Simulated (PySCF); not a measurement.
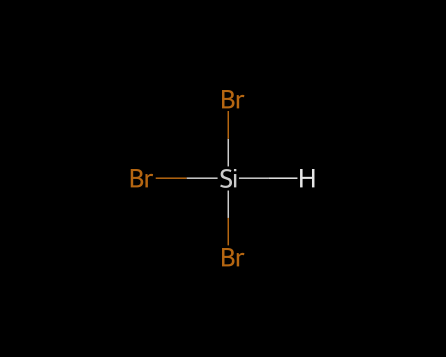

(Drawn from a calculation with PySCF.)

2D structure.

### Transcribe the drawing into SMILES.

Br[SiH](Br)Br

### What is the molecular formula?

Br3HSi.

### An optimisation with PBE0-D3(BJ)/def2-SVP gave a structure of which point group?

C3v.

Timing: the PBE0-D3(BJ)/def2-SVP geometry optimisation behind this (5 atoms in its input) took 1.7 min of wall time on one thread of AMD EPYC 7R43, with a peak memory of 0.51 GiB. The host was shared with other jobs.
